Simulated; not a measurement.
# CsScCl3: one candidate structure, part 3 of 4

Where does CsScCl3 go from the start given, CeGa3Cu type (I4mm, No. 107)?

DFT PBE, scalar-relativistic, plane waves, PAW.

### Step 4. The relaxation

input.yaml

```yaml
crystal:
  lattice:
    - [-2.5211622069, 2.5211622069, 7.0139092699]
    - [2.5211622069, -2.5211622069, 7.0139092699]
    - [2.5211622069, 2.5211622069, -7.0139092699]
  atoms:
    - { symbol: Cs, position: [0.1435989954, 0.1435989954, 0.0] }
    - { symbol: Sc, position: [0.4763694474, 0.4763694474, 0.0] }
    - { symbol: Cl, position: [0.9531738718, 0.4531738718, 0.5] }
    - { symbol: Cl, position: [0.4531738718, 0.9531738718, 0.5] }
    - { symbol: Cl, position: [0.6542838135, 0.6542838135, 0.0] }
basis:
  ecutwfc: 420
kpoints:
  mp_grid: { grid: [10, 10, 10] }
hamiltonian:
  xc: pbe
scf:
  occupations: { method: gaussian, width: 0.1 }
output:
  forces: true
  stress: true
  eigenvalues: true
relax:
  adjacent_minimum: "off"
  f_tol: 0.01
  max_steps: 80
  cell: { stress_tol: 0.05 }
```

Command:

```
> dft run input.yaml --threads 1 --pin off --max-ram 2560MiB --backend cpu --events-out ev --progress --plain --runs-dir out
```

Output:

```text
Warning: RAYON_NUM_THREADS=1 ignored (pool sized by the plan → 1); use --threads N
basis.fft_grid_basis auto: the FFT boxes are laid along the combinations [[1, 0, 1], [0, 1, 1], [0, 0, 1]] of the cell's own vectors, 5.042, 5.042 and 7.868 Å long. The dense box has 36×36×54 points. Along the cell's own vectors, as sized, it would have 54×54×54, 2.25 times as many. Of the 8 symmetry operations that the crystal satisfies within crystal.symmetry.tolerance (time reversal apart; of a slab, those that keep its plane) the dense box along the cell's own vectors carries 8, and the one as laid loses 6 of those. basis.fft_grid_basis: typed keeps the cell's own vectors: state it where this run's energies or levels are differenced outside the engine with another run's, or held beside a run that keeps those vectors.
Engine: dft, aarch64-unknown-linux-gnu
Pseudopotentials: kind: paw
Pseudopotential: Cs, paw, valence charge 9, recommended cutoff 420 eV (normal), Cs.paw
Pseudopotential: Sc, paw, valence charge 11, recommended cutoff 420 eV (normal), Sc.paw
Pseudopotential: Cl, paw, valence charge 7, recommended cutoff 420 eV (normal), Cl.paw
Functional definition: PBE
  parameter kappa = 0.804
  parameter beta = 0.06672455060314922
  exchange = pbe_x(kappa = kappa, mu = beta*pi^2/3)
  correlation = pbe_c(beta = beta)
Crystal: 5 atoms, lattice volume = 178.329 Å³
Basis set: ecut = 420 eV, 3483 PW (Γ), FFT grids on a1+a3, a2+a3, a3, exchange–correlation on 72×72×108 points (8 copies of the dense FFT grid, shifted against one another)
Bands: 26, of which v1, the nominal top of the filled ones, is band 21 counted from 1 (20 counted from 0)
Symmetry: 8 space group operations
Space group: I4mm (ITA 107), of the structure as read, at distance tolerance 5.6e-5 Å
k-points: 102 of 1000 (time reversal used)
Non-local potential: Cs, projectors of the file, l = 0: 3, l = 1: 2, l = 2: 2, l = 3: 2
Non-local potential: Sc, projectors of the file, l = 0: 3, l = 1: 2, l = 2: 3, l = 3: 1
Non-local potential: Cl, projectors of the file, l = 0: 2, l = 1: 2, l = 2: 2
PAW form: soft (Blöchl's): semilocal exchange-correlation on the pseudo side does not see the compensation charge
PAW one-centre angular grid: Cs, 194 points (default); XC on 64 Gauss nodes
PAW one-centre angular grid: Sc, 590 points (default); XC on 64 Gauss nodes
PAW one-centre angular grid: Cl, 110 points (default); XC on 64 Gauss nodes
Initial density: superposition of atomic densities (neutral atoms: chi_scale 0, normalization atom), corrected by the library's trained network
Initial wavefunctions: pseudopotential atomic-orbital guess
Functional: x = pbe(κ = 0.804, μ = 0.2195149727645171), c = pbe(β = 0.06672455060314922)
SCF iter   1: F=—  HF=-11053.962902 eV  |F-HF|=—  |Δ(HF+E_count)|=         —  Δρ=4.20e-3  dr2=6.07e-2  ethr=1.77e-3  ⟨swp⟩=6.4  Hψ=13386  notcnv=0
preconditioner: auto → LDOS  [metal: Δε(μ)=0.004 eV  Ē_g=7.743 eV  σ=0.100 eV  W_gap=0.02  n_scr=32 (ndim 8)  ℏωp=13.9 eV  f_vac=0.174  D(μ)=10.83/eV (n_scr^D=110)  β→1.0]
SCF iter   2: F=—  HF=-11053.955103 eV  |F-HF|=—  |Δ(HF+E_count)|=   7.80e-3  Δρ=2.28e-3  dr2=1.01e-2  ethr=1.48e-4  ⟨swp⟩=2.0  Hψ=4979  notcnv=0  defer=19
SCF iter   3: F=—  HF=-11053.956032 eV  |F-HF|=—  |Δ(HF+E_count)|=   9.29e-4  Δρ=1.63e-3  dr2=1.07e-2  ethr=2.46e-5  ⟨swp⟩=2.0  Hψ=4457  notcnv=0  defer=19
SCF iter   4: F=—  HF=-11053.954866 eV  |F-HF|=—  |Δ(HF+E_count)|=   1.17e-3  Δρ=8.56e-4  dr2=2.90e-3  ethr=2.46e-5  ⟨swp⟩=2.5  Hψ=3844  notcnv=0  defer=19
SCF iter   5: F=—  HF=-11053.954970 eV  |F-HF|=—  |Δ(HF+E_count)|=   1.03e-4  Δρ=5.36e-4  dr2=1.13e-3  ethr=7.07e-6  ⟨swp⟩=2.1  Hψ=3235  notcnv=0  defer=19
SCF iter   6: F=—  HF=-11053.955088 eV  |F-HF|=—  |Δ(HF+E_count)|=   1.18e-4  Δρ=3.87e-4  dr2=4.49e-4  ethr=2.76e-6  ⟨swp⟩=2.7  Hψ=4577  notcnv=0  defer=19
SCF iter   7: F=—  HF=-11053.955065 eV  |F-HF|=—  |Δ(HF+E_count)|=   2.31e-5  Δρ=1.68e-4  dr2=9.51e-5  ethr=1.10e-6  ⟨swp⟩=2.0  Hψ=3687  notcnv=0  defer=19
SCF iter   8: F=—  HF=-11053.955192 eV  |F-HF|=—  |Δ(HF+E_count)|=   1.27e-4  Δρ=6.30e-5  dr2=1.19e-5  ethr=2.32e-7  ⟨swp⟩=2.0  Hψ=4001  notcnv=0  defer=18
SCF iter   9: F=—  HF=-11053.955194 eV  |F-HF|=—  |Δ(HF+E_count)|=   1.97e-6  Δρ=3.65e-5  dr2=3.86e-6  ethr=2.91e-8  ⟨swp⟩=2.0  Hψ=4733  notcnv=0  defer=18
SCF iter  10: F=—  HF=-11053.955194 eV  |F-HF|=—  |Δ(HF+E_count)|=   3.13e-8  Δρ=1.37e-5  dr2=3.96e-7  ethr=9.42e-9  ⟨swp⟩=2.2  Hψ=4271  notcnv=0  defer=18
SCF iter  11: F=-11053.955194 eV  HF=-11053.955194 eV  |F-HF|=7.60e-9  |Δ(HF+E_count)|=   2.84e-8  Δρ=4.63e-6  dr2=6.66e-8  ethr=2.44e-10  ⟨swp⟩=4.2  Hψ=12123  notcnv=0
SCF 1 converged in 11 iterations: F = -11053.955194 eV  dr2 = 6.66e-8
relax step   1: F+E_penalty+E_count = -11053.95519415 eV  Δ(F+E_penalty+E_count) = +0.000e0 eV  max|allowed force component| = 4.516e-2 eV/Å  Δτ_max = 0.0000 Å  P = +0.092 GPa  Ω = 178.329 Å³  (11 SCF iters, dr2 threshold 1.00e-7 eV, accepted)
Crystal: 5 atoms, lattice volume = 179.439 Å³
Initial density: handed on by an earlier stage of this run
Initial wavefunctions: those handed on with the density
iter 1 solved again at ethr=3.19e-6 eV; its pass at ethr=3.10e-3 eV (dr2=1.31e-3 eV) is discarded
SCF iter   1: F=—  HF=-11053.956399 eV  |F-HF|=—  |Δ(HF+E_count)|=         —  Δρ=5.58e-4  dr2=1.25e-3  ethr=3.19e-6  ⟨swp⟩=2.0  Hψ=13825  notcnv=0
preconditioner: auto → LDOS  [metal: Δε(μ)=0.002 eV  Ē_g=7.817 eV  σ=0.100 eV  W_gap=0.01  n_scr=32 (ndim 8)  ℏωp=13.9 eV  f_vac=0.192  D(μ)=11.06/eV (n_scr^D=110)  β→1.0]
SCF iter   2: F=—  HF=-11053.956262 eV  |F-HF|=—  |Δ(HF+E_count)|=   1.37e-4  Δρ=4.62e-4  dr2=5.71e-4  ethr=3.04e-6  ⟨swp⟩=2.0  Hψ=4363  notcnv=0
SCF iter   3: F=—  HF=-11053.956141 eV  |F-HF|=—  |Δ(HF+E_count)|=   1.21e-4  Δρ=2.14e-4  dr2=1.99e-4  ethr=1.39e-6  ⟨swp⟩=2.0  Hψ=3686  notcnv=0
SCF iter   4: F=—  HF=-11053.956122 eV  |F-HF|=—  |Δ(HF+E_count)|=   1.93e-5  Δρ=1.44e-4  dr2=8.65e-5  ethr=4.86e-7  ⟨swp⟩=1.4  Hψ=2711  notcnv=0
SCF iter   5: F=—  HF=-11053.956249 eV  |F-HF|=—  |Δ(HF+E_count)|=   1.28e-4  Δρ=7.29e-5  dr2=1.56e-5  ethr=2.11e-7  ⟨swp⟩=2.7  Hψ=4376  notcnv=0
SCF iter   6: F=—  HF=-11053.956250 eV  |F-HF|=—  |Δ(HF+E_count)|=   4.73e-7  Δρ=2.52e-5  dr2=3.12e-6  ethr=3.81e-8  ⟨swp⟩=2.0  Hψ=4782  notcnv=0
SCF iter   7: F=—  HF=-11053.956250 eV  |F-HF|=—  |Δ(HF+E_count)|=   5.47e-7  Δρ=1.35e-5  dr2=7.98e-7  ethr=7.61e-9  ⟨swp⟩=2.0  Hψ=4253  notcnv=0
SCF iter   8: F=—  HF=-11053.956250 eV  |F-HF|=—  |Δ(HF+E_count)|=   9.42e-8  Δρ=6.70e-6  dr2=1.92e-7  ethr=1.95e-9  ⟨swp⟩=2.1  Hψ=3940  notcnv=0
SCF iter   9: F=-11053.956250 eV  HF=-11053.956250 eV  |F-HF|=5.05e-9  |Δ(HF+E_count)|=   2.79e-8  Δρ=3.23e-6  dr2=3.38e-8  ethr=3.11e-10  ⟨swp⟩=4.7  Hψ=10347  notcnv=0
SCF 2 converged in 9 iterations: F = -11053.956250 eV  dr2 = 3.38e-8
relax step   2: F+E_penalty+E_count = -11053.95625041 eV  Δ(F+E_penalty+E_count) = -1.056e-3 eV  max|allowed force component| = 2.903e-2 eV/Å  Δτ_max = 0.0115 Å  P = +0.062 GPa  Ω = 179.439 Å³  energy of the carried Pulay correction = -3.157e-5 eV  (9 SCF iters, dr2 threshold 1.27e-7 eV, accepted)
Crystal: 5 atoms, lattice volume = 187.998 Å³
Basis set: ecut = 420 eV, 3669 PW (Γ), FFT grids on a1+a3, a2+a3, a3, exchange–correlation on 72×72×108 points (8 copies of the dense FFT grid, shifted against one another)
iter 1 solved again at ethr=1.14e-4 eV; its pass at ethr=3.10e-3 eV (dr2=4.67e-2 eV) is discarded
SCF iter   1: F=—  HF=-11053.971523 eV  |F-HF|=—  |Δ(HF+E_count)|=         —  Δρ=3.56e-3  dr2=4.75e-2  ethr=1.14e-4  ⟨swp⟩=1.0  Hψ=14544  notcnv=0
preconditioner: auto → LDOS  [metal: Δε(μ)=0.001 eV  Ē_g=7.823 eV  σ=0.100 eV  W_gap=0.01  n_scr=32 (ndim 8)  ℏωp=13.5 eV  f_vac=0.227  D(μ)=10.35/eV (n_scr^D=110)  β→1.0]
SCF iter   2: F=—  HF=-11053.965359 eV  |F-HF|=—  |Δ(HF+E_count)|=   6.16e-3  Δρ=2.82e-3  dr2=2.14e-2  ethr=1.14e-4  ⟨swp⟩=2.0  Hψ=4546  notcnv=0
SCF iter   3: F=—  HF=-11053.961762 eV  |F-HF|=—  |Δ(HF+E_count)|=   3.60e-3  Δρ=1.54e-3  dr2=1.08e-2  ethr=5.22e-5  ⟨swp⟩=2.0  Hψ=3658  notcnv=0
SCF iter   4: F=—  HF=-11053.960640 eV  |F-HF|=—  |Δ(HF+E_count)|=   1.12e-3  Δρ=1.03e-3  dr2=4.68e-3  ethr=2.63e-5  ⟨swp⟩=1.3  Hψ=2707  notcnv=0
SCF iter   5: F=—  HF=-11053.960159 eV  |F-HF|=—  |Δ(HF+E_count)|=   4.82e-4  Δρ=5.55e-4  dr2=1.04e-3  ethr=1.14e-5  ⟨swp⟩=2.4  Hψ=4254  notcnv=0
SCF iter   6: F=—  HF=-11053.960186 eV  |F-HF|=—  |Δ(HF+E_count)|=   2.71e-5  Δρ=1.88e-4  dr2=1.99e-4  ethr=2.54e-6  ⟨swp⟩=2.0  Hψ=4781  notcnv=0
SCF iter   7: F=—  HF=-11053.960244 eV  |F-HF|=—  |Δ(HF+E_count)|=   5.86e-5  Δρ=9.81e-5  dr2=4.23e-5  ethr=4.85e-7  ⟨swp⟩=2.0  Hψ=4734  notcnv=0
SCF iter   8: F=—  HF=-11053.960429 eV  |F-HF|=—  |Δ(HF+E_count)|=   1.85e-4  Δρ=5.16e-5  dr2=1.13e-5  ethr=1.03e-7  ⟨swp⟩=2.0  Hψ=4035  notcnv=0
SCF iter   9: F=—  HF=-11053.960431 eV  |F-HF|=—  |Δ(HF+E_count)|=   1.75e-6  Δρ=1.99e-5  dr2=1.33e-6  ethr=2.74e-8  ⟨swp⟩=2.0  Hψ=4317  notcnv=0
SCF iter  10: F=—  HF=-11053.960431 eV  |F-HF|=—  |Δ(HF+E_count)|=   5.42e-7  Δρ=6.44e-6  dr2=1.02e-7  ethr=3.24e-9  ⟨swp⟩=2.0  Hψ=4053  notcnv=0
SCF iter  11: F=-11053.960431 eV  HF=-11053.960431 eV  |F-HF|=9.49e-9  |Δ(HF+E_count)|=   5.99e-8  Δρ=2.33e-6  dr2=2.08e-8  ethr=1.61e-10  ⟨swp⟩=5.5  Hψ=11165  notcnv=0
SCF 3 converged in 11 iterations: F = -11053.960431 eV  dr2 = 2.08e-8
relax step   3: F+E_penalty+E_count = -11053.96043138 eV  Δ(F+E_penalty+E_count) = -4.181e-3 eV  max|allowed force component| = 5.695e-2 eV/Å  Δτ_max = 0.0817 Å  P = -0.057 GPa  Ω = 187.998 Å³  energy of the carried Pulay correction = -2.685e-4 eV  (11 SCF iters, dr2 threshold 6.60e-8 eV, accepted)
[... 16 lines left out ...]
relax step   4: F+E_penalty+E_count = -11053.96026753 eV  Δ(F+E_penalty+E_count) = +1.639e-4 eV  max|allowed force component| = 9.149e-2 eV/Å  Δτ_max = 0.0545 Å  P = -0.011 GPa  Ω = 191.325 Å³  energy of the carried Pulay correction = -3.576e-4 eV  (11 SCF iters, dr2 threshold 2.03e-7 eV, rejected (line search))
[... 21 lines left out ...]
relax step   5: F+E_penalty+E_count = -11053.96233885 eV  Δ(F+E_penalty+E_count) = -1.907e-3 eV  max|allowed force component| = 7.095e-3 eV/Å  Δτ_max = 0.0212 Å  P = +0.009 GPa  Ω = 189.484 Å³  energy of the carried Pulay correction = -3.085e-4 eV  (15 SCF iters, accepted)
[... 17 lines left out ...]
relax step   6: F+E_penalty+E_count = -11053.96354192 eV  Δ(F+E_penalty+E_count) = -1.203e-3 eV  max|allowed force component| = 1.106e-2 eV/Å  Δτ_max = 0.0400 Å  P = +0.022 GPa  Ω = 193.865 Å³  energy of the carried Pulay correction = -4.246e-4 eV  (12 SCF iters, dr2 threshold 6.84e-9 eV, accepted)
[... 17 lines left out ...]
relax step   7: F+E_penalty+E_count = -11053.96390256 eV  Δ(F+E_penalty+E_count) = -3.606e-4 eV  max|allowed force component| = 1.024e-2 eV/Å  Δτ_max = 0.0444 Å  P = +0.014 GPa  Ω = 198.756 Å³  energy of the carried Pulay correction = -5.511e-4 eV  (12 SCF iters, dr2 threshold 7.65e-9 eV, accepted)
[... 13 lines left out ...]
relax step   8: F+E_penalty+E_count = -11053.96392658 eV  Δ(F+E_penalty+E_count) = -2.402e-5 eV  max|allowed force component| = 2.396e-3 eV/Å  Δτ_max = 0.0038 Å  P = -0.004 GPa  Ω = 198.623 Å³  energy of the carried Pulay correction = -5.477e-4 eV  (8 SCF iters, dr2 threshold 6.55e-9 eV, accepted)
Basis set: ecut = 420 eV, 3901 PW (Γ), FFT grids on a1+a3, a2+a3, a3, exchange–correlation on 72×72×120 points (8 copies of the dense FFT grid, shifted against one another)
Initial wavefunctions: pseudopotential atomic-orbital guess (no wavefunctions were taken with the density)
iter 1 solved again at ethr=3.69e-8 eV; its pass at ethr=3.10e-3 eV (dr2=1.51e-5 eV) is discarded
SCF iter   1: F=—  HF=-11053.964853 eV  |F-HF|=—  |Δ(HF+E_count)|=         —  Δρ=1.09e-4  dr2=3.34e-6  ethr=3.69e-8  ⟨swp⟩=4.4  Hψ=21763  notcnv=0
preconditioner: auto → LDOS  [metal: Δε(μ)=0.002 eV  Ē_g=7.761 eV  σ=0.100 eV  W_gap=0.01  n_scr=32 (ndim 8)  ℏωp=13.2 eV  f_vac=0.266  D(μ)=10.31/eV (n_scr^D=110)  β→1.0]
SCF iter   2: F=—  HF=-11053.965095 eV  |F-HF|=—  |Δ(HF+E_count)|=   2.42e-4  Δρ=1.00e-5  dr2=2.25e-7  ethr=8.14e-9  ⟨swp⟩=2.0  Hψ=4884  notcnv=0
SCF iter   3: F=—  HF=-11053.965095 eV  |F-HF|=—  |Δ(HF+E_count)|=   6.40e-8  Δρ=3.58e-6  dr2=2.04e-8  ethr=5.48e-10  ⟨swp⟩=2.0  Hψ=4858  notcnv=0
SCF iter   4: F=—  HF=-11053.965095 eV  |F-HF|=—  |Δ(HF+E_count)|=   2.56e-9  Δρ=1.59e-6  dr2=1.47e-8  ethr=4.98e-11  ⟨swp⟩=2.0  Hψ=4851  notcnv=0
SCF iter   5: F=—  HF=-11053.965095 eV  |F-HF|=—  |Δ(HF+E_count)|=  9.64e-11  Δρ=1.33e-6  dr2=6.40e-9  ethr=3.58e-11  ⟨swp⟩=1.8  Hψ=3685  notcnv=0
SCF iter   6: F=—  HF=-11053.965095 eV  |F-HF|=—  |Δ(HF+E_count)|=  6.08e-10  Δρ=6.85e-7  dr2=2.15e-9  ethr=1.56e-11  ⟨swp⟩=1.5  Hψ=2753  notcnv=0
SCF iter   7: F=—  HF=-11053.965095 eV  |F-HF|=—  |Δ(HF+E_count)|=  1.87e-10  Δρ=4.30e-7  dr2=7.56e-10  ethr=5.25e-12  ⟨swp⟩=1.7  Hψ=2757  notcnv=0
SCF iter   8: F=—  HF=-11053.965095 eV  |F-HF|=—  |Δ(HF+E_count)|=  8.19e-11  Δρ=1.95e-7  dr2=1.34e-10  ethr=1.84e-12  ⟨swp⟩=2.0  Hψ=2968  notcnv=0
SCF iter   9: F=-11053.965095 eV  HF=-11053.965095 eV  |F-HF|=0.00e0  |Δ(HF+E_count)|=  3.27e-11  Δρ=4.41e-8  dr2=6.76e-12  ethr=1.00e-12  ⟨swp⟩=4.5  Hψ=9449  notcnv=0
SCF 9 converged in 9 iterations: F = -11053.965095 eV  dr2 = 6.76e-12
relax step   9: F+E_penalty+E_count = -11053.96509491 eV  Δ(F+E_penalty+E_count) = -1.168e-3 eV  max|allowed force component| = 2.168e-3 eV/Å  Δτ_max = 0.0000 Å  P = +0.005 GPa  Ω = 198.623 Å³  stress off target by 1.79e-2 GPa  SCF on the basis re-selected at this cell (its energy is not comparable with the rows above)  (9 SCF iters)
basis re-selected at this cell: Δ(F+E_penalty+E_count) = -1.168e-3 eV, ΔP = +0.008 GPa vs the last step (what re-selecting the basis moved, of the pressure what is left beyond the Pulay correction that the steps carried, after the strain that the cell walked since its last selection, with what the two solves' SCF thresholds leave and, on support functions, any second-order correction that the steps lacked; it is no measure of the basis error at this ecutwfc). The dense FFT grid was sized anew with the basis: this SCF ran on 36×36×60 points, the steps before it on 36×36×54, so part of this shift can come from that change (see relax.cell in the input reference). This SCF's stress stands 1.79e-2 GPa from its target on what of the cell is left free (relax.cell.stress_tol is 5.00e-2 GPa) and its largest allowed force component is 2.17e-3 eV/Å (relax.f_tol is 1.00e-2 eV/Å): within both
SCF converged after 9 iterations
Free energy (F): -11053.965095 eV
Harris-Foulkes:  -11053.965095 eV  (|F-HF|=0.00e0)
Internal energy: -11053.913545 eV  (E = F + TS)
E sigma→0 (E₀):  -11053.939320 eV
Entropy (-TS):   -0.051549 eV (-10.310 meV/atom)
Fermi energy:    5.057544 eV
--- Per-component energies (eV) ---
  E_band       = -396.653821
  E_kinetic    = 889.544584
  E_local      = -3233.613034  (includes V_loc(G=0)·N_el)
  E_nonlocal   = 200.141838
  E_hartree    = 1249.643708
  E_xc         = -601.276521
  E_vxc        = -623.272308  (∫ρ·V_xc dr)
  E_paw        = -8001.013505  (= ΣΔE_a)
  E_vpaw       = -128.742583  (= ΣTr[D̂ρ^β])
  E_aug_tail   = 0.000279  (compensation charges beyond the density's cutoff)
  E_ewald      = -1557.340895
  E_smearing   = -0.051549  (= −TS)
  E_closure    = 0.000000  (closes the sum)
  Σ components = -11053.965095   (vs F -11053.965095, Δ=0.00e0)
--- Forces (eV/Å), atoms counted from 1 ---
  atom   1  Cs     0.00000000     0.00000000     0.00068407
  atom   2  Sc     0.00000000    -0.00000000    -0.00036934
  atom   3  Cl    -0.00000000    -0.00000000     0.00092618
  atom   4  Cl    -0.00000000    -0.00000000     0.00092618
  atom   5  Cl    -0.00000000    -0.00000000    -0.00216842
  max |Σ_I F_I| component: 1.32e-6 eV/Å
--- Stress (GPa, compression-positive) ---
       -0.002130      -0.000000      -0.000000
       -0.000000      -0.002130       0.000000
       -0.000000      -0.000000       0.017928
  P = ⅓ Tr σ = 0.0046 GPa (0.046 kbar)
--- Band table (eV; the first three rows and the last of 102) ---
  k-point 0: bands = ["-46.1213", "-24.8623", "-24.7850", "-24.7850", "-18.7146", "-12.8439", "-12.4221", "-12.1307", "-5.5927", "-5.5431", "-5.5431", "-1.5955", "-1.5955", "-1.1942", "-0.5696", "-0.4170", "-0.2609", "-0.2609", "-0.0049", "-0.0049", "4.6180", "4.9357", "5.0668", "5.0668", "5.8500", "6.2325"]
  k-point 1: bands = ["-46.1213", "-24.8622", "-24.7864", "-24.7863", "-18.7127", "-12.8106", "-12.4256", "-12.1349", "-5.5926", "-5.5588", "-5.5204", "-1.7113", "-1.5668", "-1.1829", "-0.6180", "-0.5191", "-0.3151", "-0.2247", "-0.1940", "0.0003", "4.7960", "5.0130", "5.0950", "5.1375", "6.0683", "6.4038"]
  k-point 2: bands = ["-46.1212", "-24.8621", "-24.7899", "-24.7898", "-18.7079", "-12.7206", "-12.4345", "-12.1426", "-5.6005", "-5.5941", "-5.4996", "-1.9941", "-1.5204", "-1.1706", "-0.7845", "-0.6853", "-0.6654", "-0.3062", "-0.1066", "0.0332", "5.0669", "5.1905", "5.2397", "5.4493", "6.5870", "6.7596"]
  k-point 101: bands = ["-46.1213", "-24.8623", "-24.7850", "-24.7850", "-18.7146", "-12.8438", "-12.4221", "-12.1314", "-5.5857", "-5.5434", "-5.5434", "-1.5942", "-1.5942", "-1.1464", "-0.6779", "-0.4137", "-0.2554", "-0.2554", "-0.0076", "-0.0076", "4.6193", "5.0246", "5.0246", "5.8000", "5.8501", "6.1737"]
--- Relaxed structure (8 steps of the walk, 7 accepted, 1 SCFs on fresh bases) ---
  F+E_penalty+E_count = -11053.96509491 eV   max|allowed force component| = 2.168e-3 eV/Å   (the final SCF, on the basis selected at the relaxed cell)
  cell:  # Å, volume = 198.6227 Å³
    - [-2.5271816031261007, 2.5271816031261007, 7.774919232943761]
    - [2.5271816031261007, -2.5271816031261007, 7.774919232943761]
    - [2.5271816031261007, 2.5271816031261007, -7.774919232943761]
  atoms:
    - { symbol: Cs, position: [0.13141918097718386, 0.13141918097718386, 1.1779825548089607e-18] }
    - { symbol: Sc, position: [0.4803020136021433, 0.48030201360214336, 3.04912837955361e-17] }
    - { symbol: Cl, position: [0.9632709679354137, 0.46327096793541356, 0.5000000000000001] }
    - { symbol: Cl, position: [0.4632709679354135, 0.9632709679354137, 0.5000000000000001] }
    - { symbol: Cl, position: [0.642336869449846, 0.642336869449846, 3.1477626133978934e-17] }
```

It took 6.9 min on 1 thread of Arm Neoverse V2, shared host; peak memory 0.71 GiB.

Relaxation path:

| step | energy from step 1 (eV/cell) | largest force component (eV/Å) | pressure (GPa) | volume (Å³) |
| --- | --- | --- | --- | --- |
| 1 | 0.0000 | 0.0452 | 0.09 | 178.33 |
| 2 | -0.0011 | 0.0290 | 0.06 | 179.44 |
| 3 | -0.0052 | 0.0569 | -0.06 | 188.00 |
| 4 | -0.0051 | 0.0915 | -0.01 | 191.32 |
| 5 | -0.0071 | 0.0071 | 0.01 | 189.48 |
| 6 | -0.0083 | 0.0111 | 0.02 | 193.86 |
| 7 | -0.0087 | 0.0102 | 0.01 | 198.76 |
| 8 | -0.0087 | 0.0024 | 0.00 | 198.62 |
| 9 | -0.0099 | 0.0022 | 0.00 | 198.62 |

Step 1 is the start. Step 9 repeats the geometry before it on a plane-wave basis chosen anew for that cell, so its energy need not be comparable with the rows above. Step 4 was tried and not accepted.

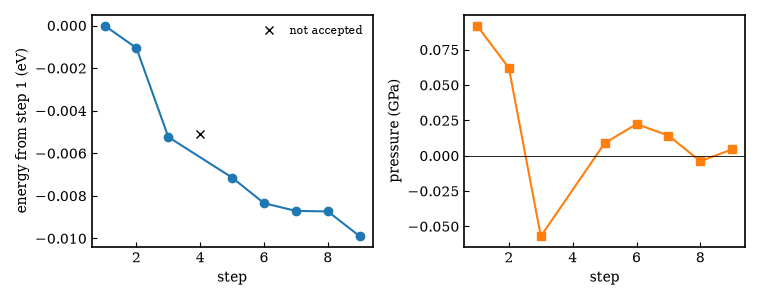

Energy and pressure along the relaxation.

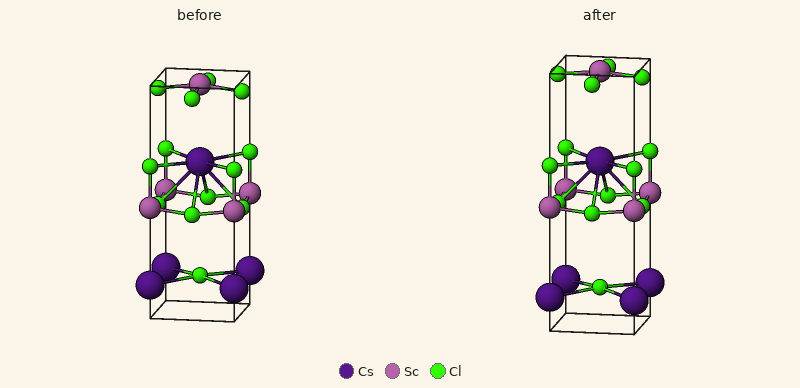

The structure before (left) and after (right) the relaxation, drawn at the same scale.

Lengths and angles in the start's conventional setting:

|  | before | after | change |
| --- | --- | --- | --- |
| a (Å) | 5.042 | 5.054 | +0.2 % |
| b (Å) | 5.042 | 5.054 | +0.2 % |
| c (Å) | 14.028 | 15.550 | +10.9 % |
| volume (Å³/atom) | 35.67 | 39.72 | +11.4 % |
| shortest distance (Å) | 2.496 | 2.520 | +1.0 % |
| space group (0.01 Å) | I4mm | I4mm | same |

Forces and stress were held to the start's 8 operations: a distortion of lower symmetry was not tested.

[end of part 3 of 4]
